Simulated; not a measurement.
## SiH4F: molecular dynamics (part 1 of 4)

SiH4F, multiplicity 2, computed with UKS PBE0/6-31G*.

It belongs to a series of runs on one base structure; here: dynamics from the highest image of the converged band. Figures and captions count atoms from 1; the log counts them from 0 in places.

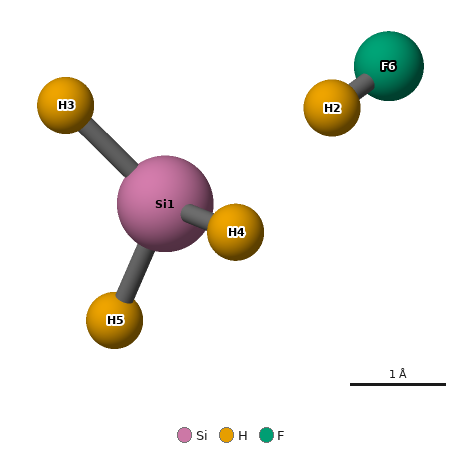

The starting structure (ball-and-stick view, seen at a tilt; atoms are numbered from 1 in the order of the input).

**Input**
```yaml
crystal:
  periodic: [false, false, false]
  atoms:
    - { symbol: Si, position_ang: [0.014868, 0.013453, -0.29138] }
    - { symbol: H, position_ang: [-0.069934, -0.050864, 2.336079] }
    - { symbol: H, position_ang: [1.44685, 0.13843, -0.670102] }
    - { symbol: H, position_ang: [-0.784712, 1.195306, -0.707799] }
    - { symbol: H, position_ang: [-0.582623, -1.265993, -0.756203] }
    - { symbol: F, position_ang: [-0.02305, -0.030333, 3.270806] }
magnetization:
  spin_polarized: true
  initial_magnetization: 1
basis:
  gaussian: { orbitals: "6-31G*" }
hamiltonian:
  xc: pbe0
md:
  timestep: 0.5
  n_steps: 200
  ensemble: nve
  temperature: 300.0
  initial_velocities: maxwell_boltzmann
  seed: 6537
```

Command:
```bash
dft run input.yaml --threads 1 --pin off --max-ram 2048MiB --backend cpu --events-out ev --progress --plain --runs-dir out
```

**Log**
```
Engine: dft, aarch64-unknown-linux-gnu
Functional definition: PBE0
  parameter a = 0.25
  parameter kappa = 0.804
  parameter beta = 0.06672455060314922
  exchange = (1 - a)*pbe_x(kappa = kappa, mu = beta*pi^2/3) + a*exact_x
  correlation = pbe_c(beta = beta)
441 factors; integrals over basis functions are off by at most 5.2e-4 eV
mean field evaluation 1: about -10649.4398 eV, gradient 2.0e1 eV
mean field evaluation 2: about -10648.9930 eV, gradient 2.5e1 eV
mean field evaluation 4: about -10650.7651 eV, gradient 2.1e-1 eV
mean field evaluation 8: about -10650.7728 eV, gradient 2.7e-3 eV
mean field -10650.77284896 eV, -391.4086828463 hartree, gradient 4.7e-5 eV, S^2 0.752225; 0 other end points of the search recorded, 0 dependent functions left out
the calculation of the forces begins
reference -10650.77287240 eV, -391.4086837077 hartree; 14, 13 occupied and 28, 29 virtual orbitals, 441 factors
md step     0: t =     0.00 fs  T =   300.0 K  F+E_penalty+E_count = -10650.77284896 eV  E_kin = 0.155112 eV  conserved = -10650.61773697 eV  (23 SCF iters)
these checks for a lower state are left out or cut short: starts, cluster_reference, orbital_swaps, neighbouring_geometries, increment
441 factors; integrals over basis functions are off by at most 5.3e-4 eV
mean field evaluation 16: about -10650.7677 eV, gradient 4.3e-1 eV
mean field -10650.76925946 eV, -391.4085509344 hartree, gradient 2.5e-5 eV, S^2 0.752193; 0 other end points of the search recorded, 0 dependent functions left out
the calculation of the forces begins
reference -10650.76928289 eV, -391.4085517956 hartree; 14, 13 occupied and 28, 29 virtual orbitals, 441 factors
md step     1: t =     0.50 fs  T =   293.2 K  F+E_penalty+E_count = -10650.76925946 eV  E_kin = 0.151602 eV  conserved = -10650.61765765 eV  (23 SCF iters)
[... from here on the SCF iterations and repeated set-up lines of each step are left out, up to the last step ...]
md step     2: t =     1.00 fs  T =   274.2 K  F+E_penalty+E_count = -10650.75926404 eV  E_kin = 0.141748 eV  conserved = -10650.61751653 eV  (24 SCF iters)
md step     3: t =     1.50 fs  T =   246.8 K  F+E_penalty+E_count = -10650.74495194 eV  E_kin = 0.127599 eV  conserved = -10650.61735283 eV  (24 SCF iters)
md step     4: t =     2.00 fs  T =   215.9 K  F+E_penalty+E_count = -10650.72881293 eV  E_kin = 0.111610 eV  conserved = -10650.61720312 eV  (24 SCF iters)
md step     5: t =     2.50 fs  T =   185.8 K  F+E_penalty+E_count = -10650.71316780 eV  E_kin = 0.096078 eV  conserved = -10650.61708986 eV  (23 SCF iters)
md step     6: t =     3.00 fs  T =   160.1 K  F+E_penalty+E_count = -10650.69980607 eV  E_kin = 0.082788 eV  conserved = -10650.61701821 eV  (24 SCF iters)
md step     7: t =     3.50 fs  T =   141.0 K  F+E_penalty+E_count = -10650.68989159 eV  E_kin = 0.072911 eV  conserved = -10650.61698024 eV  (24 SCF iters)
md step     8: t =     4.00 fs  T =   129.8 K  F+E_penalty+E_count = -10650.68406433 eV  E_kin = 0.067099 eV  conserved = -10650.61696576 eV  (24 SCF iters)
md step     9: t =     4.50 fs  T =   126.9 K  F+E_penalty+E_count = -10650.68258374 eV  E_kin = 0.065613 eV  conserved = -10650.61697065 eV  (24 SCF iters)
md step    10: t =     5.00 fs  T =   132.3 K  F+E_penalty+E_count = -10650.68538832 eV  E_kin = 0.068390 eV  conserved = -10650.61699872 eV  (23 SCF iters)
md step    11: t =     5.50 fs  T =   145.0 K  F+E_penalty+E_count = -10650.69203866 eV  E_kin = 0.074981 eV  conserved = -10650.61705788 eV  (24 SCF iters)
md step    12: t =     6.00 fs  T =   163.3 K  F+E_penalty+E_count = -10650.70160171 eV  E_kin = 0.084448 eV  conserved = -10650.61715374 eV  (24 SCF iters)
md step    13: t =     6.50 fs  T =   184.3 K  F+E_penalty+E_count = -10650.71257586 eV  E_kin = 0.095293 eV  conserved = -10650.61728277 eV  (22 SCF iters)
md step    14: t =     7.00 fs  T =   204.1 K  F+E_penalty+E_count = -10650.72295404 eV  E_kin = 0.105524 eV  conserved = -10650.61742966 eV  (23 SCF iters)
md step    15: t =     7.50 fs  T =   218.4 K  F+E_penalty+E_count = -10650.73047785 eV  E_kin = 0.112911 eV  conserved = -10650.61756660 eV  (24 SCF iters)
md step    16: t =     8.00 fs  T =   223.2 K  F+E_penalty+E_count = -10650.73308267 eV  E_kin = 0.115425 eV  conserved = -10650.61765771 eV  (23 SCF iters)
md step    17: t =     8.50 fs  T =   216.2 K  F+E_penalty+E_count = -10650.72945844 eV  E_kin = 0.111790 eV  conserved = -10650.61766857 eV  (23 SCF iters)
md step    18: t =     9.00 fs  T =   197.3 K  F+E_penalty+E_count = -10650.71957349 eV  E_kin = 0.101994 eV  conserved = -10650.61757955 eV  (24 SCF iters)
md step    19: t =     9.50 fs  T =   169.3 K  F+E_penalty+E_count = -10650.70495619 eV  E_kin = 0.087558 eV  conserved = -10650.61739858 eV  (25 SCF iters)
md step    20: t =    10.00 fs  T =   138.1 K  F+E_penalty+E_count = -10650.68854673 eV  E_kin = 0.071381 eV  conserved = -10650.61716525 eV  (23 SCF iters)
md step    21: t =    10.50 fs  T =   110.5 K  F+E_penalty+E_count = -10650.67406000 eV  E_kin = 0.057117 eV  conserved = -10650.61694312 eV  (23 SCF iters)
md step    22: t =    11.00 fs  T =    93.2 K  F+E_penalty+E_count = -10650.66500060 eV  E_kin = 0.048203 eV  conserved = -10650.61679747 eV  (23 SCF iters)
md step    23: t =    11.50 fs  T =    90.7 K  F+E_penalty+E_count = -10650.66366383 eV  E_kin = 0.046894 eV  conserved = -10650.61677002 eV  (23 SCF iters)
md step    24: t =    12.00 fs  T =   103.7 K  F+E_penalty+E_count = -10650.67050038 eV  E_kin = 0.053637 eV  conserved = -10650.61686329 eV  (23 SCF iters)
md step    25: t =    12.50 fs  T =   129.7 K  F+E_penalty+E_count = -10650.68407699 eV  E_kin = 0.067035 eV  conserved = -10650.61704233 eV  (23 SCF iters)
md step    26: t =    13.00 fs  T =   163.1 K  F+E_penalty+E_count = -10650.70160491 eV  E_kin = 0.084353 eV  conserved = -10650.61725188 eV  (23 SCF iters)
md step    27: t =    13.50 fs  T =   197.9 K  F+E_penalty+E_count = -10650.71978000 eV  E_kin = 0.102341 eV  conserved = -10650.61743868 eV  (23 SCF iters)
md step    28: t =    14.00 fs  T =   228.3 K  F+E_penalty+E_count = -10650.73560109 eV  E_kin = 0.118033 eV  conserved = -10650.61756769 eV  (24 SCF iters)
md step    29: t =    14.50 fs  T =   250.1 K  F+E_penalty+E_count = -10650.74691958 eV  E_kin = 0.129292 eV  conserved = -10650.61762766 eV  (23 SCF iters)
md step    30: t =    15.00 fs  T =   261.1 K  F+E_penalty+E_count = -10650.75263950 eV  E_kin = 0.135015 eV  conserved = -10650.61762493 eV  (23 SCF iters)
md step    31: t =    15.50 fs  T =   261.2 K  F+E_penalty+E_count = -10650.75264312 eV  E_kin = 0.135069 eV  conserved = -10650.61757440 eV  (23 SCF iters)
md step    32: t =    16.00 fs  T =   251.6 K  F+E_penalty+E_count = -10650.74758224 eV  E_kin = 0.130092 eV  conserved = -10650.61749069 eV  (24 SCF iters)
md step    33: t =    16.50 fs  T =   234.6 K  F+E_penalty+E_count = -10650.73866460 eV  E_kin = 0.121280 eV  conserved = -10650.61738419 eV  (23 SCF iters)
md step    34: t =    17.00 fs  T =   213.2 K  F+E_penalty+E_count = -10650.72749398 eV  E_kin = 0.110231 eV  conserved = -10650.61726263 eV  (23 SCF iters)
md step    35: t =    17.50 fs  T =   191.1 K  F+E_penalty+E_count = -10650.71594106 eV  E_kin = 0.098805 eV  conserved = -10650.61713585 eV  (24 SCF iters)
md step    36: t =    18.00 fs  T =   172.0 K  F+E_penalty+E_count = -10650.70597301 eV  E_kin = 0.088952 eV  conserved = -10650.61702079 eV  (24 SCF iters)
md step    37: t =    18.50 fs  T =   159.5 K  F+E_penalty+E_count = -10650.69938157 eV  E_kin = 0.082442 eV  conserved = -10650.61693921 eV  (24 SCF iters)
md step    38: t =    19.00 fs  T =   155.7 K  F+E_penalty+E_count = -10650.69743641 eV  E_kin = 0.080526 eV  conserved = -10650.61691083 eV  (24 SCF iters)
md step    39: t =    19.50 fs  T =   161.8 K  F+E_penalty+E_count = -10650.70057849 eV  E_kin = 0.083635 eV  conserved = -10650.61694359 eV  (24 SCF iters)
md step    40: t =    20.00 fs  T =   176.5 K  F+E_penalty+E_count = -10650.70829820 eV  E_kin = 0.091269 eV  conserved = -10650.61702937 eV  (24 SCF iters)
md step    41: t =    20.50 fs  T =   197.5 K  F+E_penalty+E_count = -10650.71926147 eV  E_kin = 0.102113 eV  conserved = -10650.61714847 eV  (24 SCF iters)
md step    42: t =    21.00 fs  T =   221.1 K  F+E_penalty+E_count = -10650.73161773 eV  E_kin = 0.114339 eV  conserved = -10650.61727918 eV  (24 SCF iters)
md step    43: t =    21.50 fs  T =   243.6 K  F+E_penalty+E_count = -10650.74334707 eV  E_kin = 0.125943 eV  conserved = -10650.61740422 eV  (24 SCF iters)
md step    44: t =    22.00 fs  T =   261.2 K  F+E_penalty+E_count = -10650.75253772 eV  E_kin = 0.135025 eV  conserved = -10650.61751264 eV  (24 SCF iters)
md step    45: t =    22.50 fs  T =   270.7 K  F+E_penalty+E_count = -10650.75757255 eV  E_kin = 0.139978 eV  conserved = -10650.61759486 eV  (23 SCF iters)
md step    46: t =    23.00 fs  T =   270.1 K  F+E_penalty+E_count = -10650.75728424 eV  E_kin = 0.139646 eV  conserved = -10650.61763860 eV  (24 SCF iters)
md step    47: t =    23.50 fs  T =   258.2 K  F+E_penalty+E_count = -10650.75114105 eV  E_kin = 0.133513 eV  conserved = -10650.61762838 eV  (23 SCF iters)
md step    48: t =    24.00 fs  T =   235.8 K  F+E_penalty+E_count = -10650.73946968 eV  E_kin = 0.121919 eV  conserved = -10650.61755096 eV  (23 SCF iters)
md step    49: t =    24.50 fs  T =   205.5 K  F+E_penalty+E_count = -10650.72363708 eV  E_kin = 0.106233 eV  conserved = -10650.61740408 eV  (23 SCF iters)
md step    50: t =    25.00 fs  T =   171.8 K  F+E_penalty+E_count = -10650.70605610 eV  E_kin = 0.088850 eV  conserved = -10650.61720628 eV  (23 SCF iters)
md step    51: t =    25.50 fs  T =   141.0 K  F+E_penalty+E_count = -10650.68988210 eV  E_kin = 0.072883 eV  conserved = -10650.61699894 eV  (23 SCF iters)
md step    52: t =    26.00 fs  T =   119.0 K  F+E_penalty+E_count = -10650.67836859 eV  E_kin = 0.061531 eV  conserved = -10650.61683804 eV  (24 SCF iters)
md step    53: t =    26.50 fs  T =   110.7 K  F+E_penalty+E_count = -10650.67401097 eV  E_kin = 0.057236 eV  conserved = -10650.61677541 eV  (23 SCF iters)
md step    54: t =    27.00 fs  T =   117.8 K  F+E_penalty+E_count = -10650.67775976 eV  E_kin = 0.060923 eV  conserved = -10650.61683696 eV  (23 SCF iters)
md step    55: t =    27.50 fs  T =   138.5 K  F+E_penalty+E_count = -10650.68862801 eV  E_kin = 0.071619 eV  conserved = -10650.61700920 eV  (23 SCF iters)
md step    56: t =    28.00 fs  T =   167.6 K  F+E_penalty+E_count = -10650.70389682 eV  E_kin = 0.086655 eV  conserved = -10650.61724203 eV  (23 SCF iters)
md step    57: t =    28.50 fs  T =   198.1 K  F+E_penalty+E_count = -10650.71987966 eV  E_kin = 0.102412 eV  conserved = -10650.61746772 eV  (23 SCF iters)
md step    58: t =    29.00 fs  T =   223.1 K  F+E_penalty+E_count = -10650.73296381 eV  E_kin = 0.115337 eV  conserved = -10650.61762642 eV  (23 SCF iters)
md step    59: t =    29.50 fs  T =   237.6 K  F+E_penalty+E_count = -10650.74054367 eV  E_kin = 0.122857 eV  conserved = -10650.61768621 eV  (23 SCF iters)
md step    60: t =    30.00 fs  T =   239.6 K  F+E_penalty+E_count = -10650.74154173 eV  E_kin = 0.123894 eV  conserved = -10650.61764773 eV  (23 SCF iters)
md step    61: t =    30.50 fs  T =   229.9 K  F+E_penalty+E_count = -10650.73642434 eV  E_kin = 0.118887 eV  conserved = -10650.61753717 eV  (23 SCF iters)
md step    62: t =    31.00 fs  T =   211.6 K  F+E_penalty+E_count = -10650.72681467 eV  E_kin = 0.109423 eV  conserved = -10650.61739210 eV  (26 SCF iters)
md step    63: t =    31.50 fs  T =   188.9 K  F+E_penalty+E_count = -10650.71491486 eV  E_kin = 0.097667 eV  conserved = -10650.61724804 eV  (24 SCF iters)
md step    64: t =    32.00 fs  T =   166.0 K  F+E_penalty+E_count = -10650.70294764 eV  E_kin = 0.085818 eV  conserved = -10650.61712956 eV  (23 SCF iters)
md step    65: t =    32.50 fs  T =   146.4 K  F+E_penalty+E_count = -10650.69276106 eV  E_kin = 0.075714 eV  conserved = -10650.61704683 eV  (24 SCF iters)
md step    66: t =    33.00 fs  T =   132.8 K  F+E_penalty+E_count = -10650.68565450 eV  E_kin = 0.068656 eV  conserved = -10650.61699808 eV  (24 SCF iters)
md step    67: t =    33.50 fs  T =   126.5 K  F+E_penalty+E_count = -10650.68239915 eV  E_kin = 0.065425 eV  conserved = -10650.61697426 eV  (24 SCF iters)
md step    68: t =    34.00 fs  T =   128.4 K  F+E_penalty+E_count = -10650.68336659 eV  E_kin = 0.066399 eV  conserved = -10650.61696785 eV  (24 SCF iters)
md step    69: t =    34.50 fs  T =   138.6 K  F+E_penalty+E_count = -10650.68863852 eV  E_kin = 0.071659 eV  conserved = -10650.61697977 eV  (24 SCF iters)
md step    70: t =    35.00 fs  T =   156.6 K  F+E_penalty+E_count = -10650.69799214 eV  E_kin = 0.080972 eV  conserved = -10650.61702057 eV  (24 SCF iters)
md step    71: t =    35.50 fs  T =   181.1 K  F+E_penalty+E_count = -10650.71074401 eV  E_kin = 0.093640 eV  conserved = -10650.61710395 eV  (24 SCF iters)
md step    72: t =    36.00 fs  T =   209.5 K  F+E_penalty+E_count = -10650.72555734 eV  E_kin = 0.108324 eV  conserved = -10650.61723347 eV  (24 SCF iters)
md step    73: t =    36.50 fs  T =   237.9 K  F+E_penalty+E_count = -10650.74040215 eV  E_kin = 0.123008 eV  conserved = -10650.61739397 eV  (24 SCF iters)
md step    74: t =    37.00 fs  T =   261.6 K  F+E_penalty+E_count = -10650.75280644 eV  E_kin = 0.135255 eV  conserved = -10650.61755140 eV  (23 SCF iters)
md step    75: t =    37.50 fs  T =   276.0 K  F+E_penalty+E_count = -10650.76038880 eV  E_kin = 0.142725 eV  conserved = -10650.61766401 eV  (23 SCF iters)
md step    76: t =    38.00 fs  T =   278.1 K  F+E_penalty+E_count = -10650.76150320 eV  E_kin = 0.143806 eV  conserved = -10650.61769699 eV  (24 SCF iters)
md step    77: t =    38.50 fs  T =   267.2 K  F+E_penalty+E_count = -10650.75576914 eV  E_kin = 0.138135 eV  conserved = -10650.61763402 eV  (23 SCF iters)
md step    78: t =    39.00 fs  T =   245.3 K  F+E_penalty+E_count = -10650.74430801 eV  E_kin = 0.126825 eV  conserved = -10650.61748304 eV  (23 SCF iters)
md step    79: t =    39.50 fs  T =   217.2 K  F+E_penalty+E_count = -10650.72959676 eV  E_kin = 0.112321 eV  conserved = -10650.61727592 eV  (23 SCF iters)
md step    80: t =    40.00 fs  T =   189.3 K  F+E_penalty+E_count = -10650.71494583 eV  E_kin = 0.097882 eV  conserved = -10650.61706374 eV  (23 SCF iters)
md step    81: t =    40.50 fs  T =   167.9 K  F+E_penalty+E_count = -10650.70369752 eV  E_kin = 0.086794 eV  conserved = -10650.61690320 eV  (23 SCF iters)
md step    82: t =    41.00 fs  T =   157.7 K  F+E_penalty+E_count = -10650.69835493 eV  E_kin = 0.081517 eV  conserved = -10650.61683794 eV  (23 SCF iters)
md step    83: t =    41.50 fs  T =   160.6 K  F+E_penalty+E_count = -10650.69992531 eV  E_kin = 0.083044 eV  conserved = -10650.61688141 eV  (23 SCF iters)
md step    84: t =    42.00 fs  T =   175.4 K  F+E_penalty+E_count = -10650.70772585 eV  E_kin = 0.090714 eV  conserved = -10650.61701181 eV  (23 SCF iters)
md step    85: t =    42.50 fs  T =   198.3 K  F+E_penalty+E_count = -10650.71971796 eV  E_kin = 0.102534 eV  conserved = -10650.61718386 eV  (24 SCF iters)
md step    86: t =    43.00 fs  T =   224.0 K  F+E_penalty+E_count = -10650.73319148 eV  E_kin = 0.115841 eV  conserved = -10650.61735063 eV  (23 SCF iters)
md step    87: t =    43.50 fs  T =   247.6 K  F+E_penalty+E_count = -10650.74547807 eV  E_kin = 0.127997 eV  conserved = -10650.61748103 eV  (23 SCF iters)
md step    88: t =    44.00 fs  T =   264.7 K  F+E_penalty+E_count = -10650.75443573 eV  E_kin = 0.136872 eV  conserved = -10650.61756389 eV  (23 SCF iters)
md step    89: t =    44.50 fs  T =   272.8 K  F+E_penalty+E_count = -10650.75865010 eV  E_kin = 0.141052 eV  conserved = -10650.61759804 eV  (23 SCF iters)
md step    90: t =    45.00 fs  T =   270.6 K  F+E_penalty+E_count = -10650.75747705 eV  E_kin = 0.139893 eV  conserved = -10650.61758381 eV  (24 SCF iters)
md step    91: t =    45.50 fs  T =   258.3 K  F+E_penalty+E_count = -10650.75105553 eV  E_kin = 0.133534 eV  conserved = -10650.61752124 eV  (24 SCF iters)
md step    92: t =    46.00 fs  T =   237.7 K  F+E_penalty+E_count = -10650.74031276 eV  E_kin = 0.122898 eV  conserved = -10650.61741526 eV  (23 SCF iters)
md step    93: t =    46.50 fs  T =   212.0 K  F+E_penalty+E_count = -10650.72688583 eV  E_kin = 0.109606 eV  conserved = -10650.61728032 eV  (24 SCF iters)
md step    94: t =    47.00 fs  T =   185.2 K  F+E_penalty+E_count = -10650.71289064 eV  E_kin = 0.095751 eV  conserved = -10650.61713937 eV  (24 SCF iters)
md step    95: t =    47.50 fs  T =   161.6 K  F+E_penalty+E_count = -10650.70055311 eV  E_kin = 0.083534 eV  conserved = -10650.61701870 eV  (24 SCF iters)
md step    96: t =    48.00 fs  T =   144.8 K  F+E_penalty+E_count = -10650.69179201 eV  E_kin = 0.074853 eV  conserved = -10650.61693934 eV  (24 SCF iters)
md step    97: t =    48.50 fs  T =   137.2 K  F+E_penalty+E_count = -10650.68787449 eV  E_kin = 0.070962 eV  conserved = -10650.61691240 eV  (25 SCF iters)
md step    98: t =    49.00 fs  T =   139.8 K  F+E_penalty+E_count = -10650.68923162 eV  E_kin = 0.072294 eV  conserved = -10650.61693740 eV  (24 SCF iters)
md step    99: t =    49.50 fs  T =   151.8 K  F+E_penalty+E_count = -10650.69546795 eV  E_kin = 0.078466 eV  conserved = -10650.61700241 eV  (24 SCF iters)
md step   100: t =    50.00 fs  T =   171.1 K  F+E_penalty+E_count = -10650.70554448 eV  E_kin = 0.088454 eV  conserved = -10650.61709051 eV  (24 SCF iters)
md step   101: t =    50.50 fs  T =   195.1 K  F+E_penalty+E_count = -10650.71804901 eV  E_kin = 0.100863 eV  conserved = -10650.61718641 eV  (24 SCF iters)
md step   102: t =    51.00 fs  T =   220.8 K  F+E_penalty+E_count = -10650.73144312 eV  E_kin = 0.114160 eV  conserved = -10650.61728276 eV  (23 SCF iters)
md step   103: t =    51.50 fs  T =   245.3 K  F+E_penalty+E_count = -10650.74419013 eV  E_kin = 0.126810 eV  conserved = -10650.61738005 eV  (23 SCF iters)
md step   104: t =    52.00 fs  T =   265.5 K  F+E_penalty+E_count = -10650.75475899 eV  E_kin = 0.137279 eV  conserved = -10650.61748044 eV  (23 SCF iters)
md step   105: t =    52.50 fs  T =   278.6 K  F+E_penalty+E_count = -10650.76161118 eV  E_kin = 0.144036 eV  conserved = -10650.61757561 eV  (23 SCF iters)
md step   106: t =    53.00 fs  T =   281.8 K  F+E_penalty+E_count = -10650.76334092 eV  E_kin = 0.145700 eV  conserved = -10650.61764083 eV  (24 SCF iters)
```

The PBE0/6-31G* dynamics run behind this (6 atoms in its input) took 3.8 min (wall time) on one thread of Arm Neoverse V2, with a peak memory of 0.099 GiB. The host was shared with other jobs. The program was a development build.
